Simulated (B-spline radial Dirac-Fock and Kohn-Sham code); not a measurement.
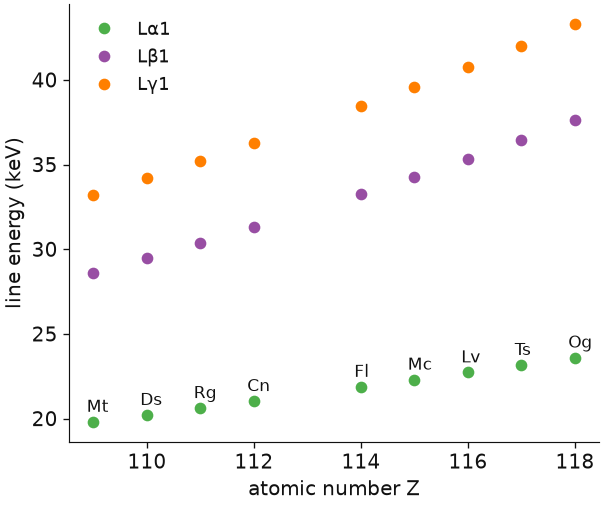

**Figure.** A Moseley plot: X-ray line energies of free neutral atoms against atomic number. Species: Mt, Ds, Rg, Cn, Fl, Mc, Lv, Ts and Og. Method: Dirac–Fock ΔSCF (average of configuration, Fermi nucleus, Breit and QED terms, no correlation) (computed with a radial B-spline solver).

Lα1 runs from 19.81 keV (Mt) to 23.60 keV (Og), and its square root rises by 0.0453 √keV a unit of Z on average; Lβ1 runs from 28.59 keV (Mt) to 37.60 keV (Og), and its square root rises by 0.0872 √keV a unit of Z on average; Lγ1 runs from 33.22 keV (Mt) to 43.29 keV (Og), and its square root rises by 0.0906 √keV a unit of Z on average. The non-relativistic hydrogen-like slope for Lα1 is 0.0435 √keV.
